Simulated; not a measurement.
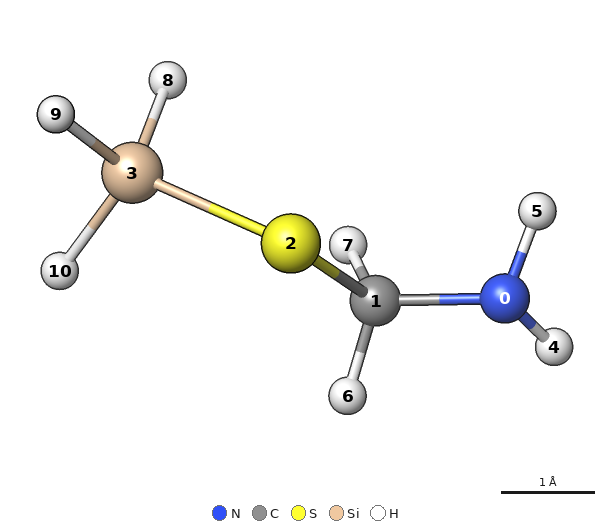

The picture shows the input geometry. Atoms are numbered from 0, in the order of the input.

Input:

```yaml
crystal:
  periodic: [false, false, false]
  atoms:
    - {symbol: N, position_ang: [-0.875209, 2.047809, 0.020241]}
    - {symbol: C, position_ang: [-0.230322, 0.846103, -0.435844]}
    - {symbol: S, position_ang: [0.908107, 0.277902, 0.883503]}
    - {symbol: Si, position_ang: [0.919040, -1.801797, 0.451004]}
    - {symbol: H, position_ang: [-1.347737, 2.518769, -0.740184]}
    - {symbol: H, position_ang: [-1.546934, 1.851156, 0.750470]}
    - {symbol: H, position_ang: [0.361538, 1.077554, -1.322638]}
    - {symbol: H, position_ang: [-0.906263, 0.014973, -0.680906]}
    - {symbol: H, position_ang: [-0.464277, -2.351279, 0.474090]}
    - {symbol: H, position_ang: [1.744696, -2.438574, 1.505802]}
    - {symbol: H, position_ang: [1.502961, -2.099515, -0.885039]}
basis:
  gaussian: {orbitals: "6-31G*"}
hamiltonian: {xc: {name: BLYP}}
md: {timestep: 2 fs, n_steps: 50, ensemble: nve, temperature: 300, initial_velocities: maxwell_boltzmann, seed: 799}
```

It was started with:

```sh
dft run in.yaml --threads 4 --pin off --events-out ev --progress --plain --max-ram 10444MiB
```

What the program printed (its end):

```
mean field -21351.13202356 eV, -784.6396295487 hartree, gradient 3.5e-5 eV, S^2 0.000000; 1 other end points of the search recorded, 0 dependent functions left out
the calculation of the forces begins
reference -21351.13235879 eV, -784.6396418681 hartree; 25, 25 occupied and 57, 57 virtual orbitals, 1079 factors
md step    50: t =   100.00 fs  T =   153.6 K  F+E_penalty+E_count = -21351.13202356 eV  E_kin = 0.178720 eV  conserved = -21350.95330393 eV  (29 SCF iters)
Total energy: -21351.13235879 eV, -784.6396418681 hartree
Atom 0 at    -0.814769     2.163873     0.030770 Å, force     0.483404    -0.385280    -0.107370 eV/Å
Atom 1 at    -0.340343     0.881934    -0.468910 Å, force    -1.152303    -0.504643     0.463468 eV/Å
Atom 2 at     0.831119     0.265051     0.871032 Å, force     0.122947    -0.502262     0.342275 eV/Å
Atom 3 at     1.007220    -1.866092     0.473851 Å, force    -0.725637    -0.276680    -0.062965 eV/Å
Atom 4 at    -0.960540     2.821872    -0.715581 Å, force    -0.184502     0.498617    -0.544460 eV/Å
Atom 5 at    -1.618049     2.153325     0.644553 Å, force    -0.382755    -0.327536     0.254438 eV/Å
Atom 6 at     0.278504     1.078657    -1.320701 Å, force     0.436019     0.153145    -0.881769 eV/Å
Atom 7 at    -1.116310     0.077634    -0.777536 Å, force     0.764149     0.896604     0.598422 eV/Å
Atom 8 at    -0.203295    -2.707697     0.831910 Å, force    -0.133960     0.374781    -0.426495 eV/Å
Atom 9 at     1.945049    -2.537269     1.353078 Å, force     0.907316     0.080204     0.640548 eV/Å
Atom 10 at     1.481483    -2.153077    -0.906348 Å, force    -0.134677    -0.006951    -0.276091 eV/Å
Dipole moment:    -0.449135     0.169275    -0.418566 e Å
```

Self-consistency was reached.

The run behind this (11 atoms in its input) needed 35 s on 4 threads of Intel Xeon at 2.6 GHz. The host was shared with other jobs. The program was a development build.
